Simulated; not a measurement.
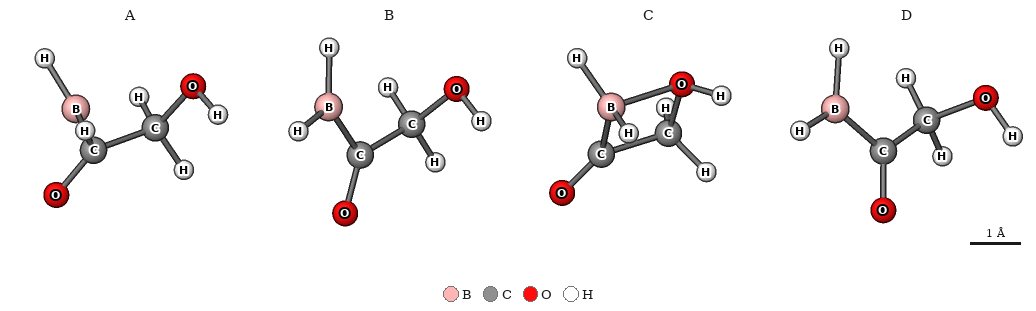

4 geometries from one relaxation of C₂H₅BO₂ (coarse preliminary run), in shuffled order. The picture is a ball-and-stick view, seen at a tilt.

The start comes from a force field.

The calculation used RKS PBE-D4/def2-SVP. Set-up: force threshold 0.03 eV/Å; at most 200 steps.

### Order the frames from highest to lowest energy.

D, B, A, C. They are steps 0, 9, 14, 28, at +23.9 kcal/mol, +14.8 kcal/mol, +7.38 kcal/mol relative to the last. The largest move after the best rigid fit is that of an H atom, 1.80 Å. Largest moves by element: H 1.80 Å, O 1.68 Å, B 0.71 Å, C 0.64 Å. Among the contacts that change: B–O 3.291 → 1.736 Å, C–C 1.460 → 1.564 Å, B–H 1.156 → 1.225 Å, B–C 1.567 → 1.613 Å. New bonds form: B–O (3.29 → 1.74 Å). Bond angles that change, for instance: B–C–C 120.8° → 92.7°, B–C–O 118.2° → 140.1°, C–C–O 108.5° → 93.5°. Among other motions, groups turn about C–C by about 85°, C–O by about 40°. The energy falls by 23.9 kcal/mol in 26 accepted moves (28 points after the start). Largest force component: 2.7 eV/Å at the start, 0.024 eV/Å at the end. The line search rejected the trial steps at points 21, 24 of the run, counted from 0. The run took 52 s on 2 threads of Arm Neoverse V1, on a shared host.
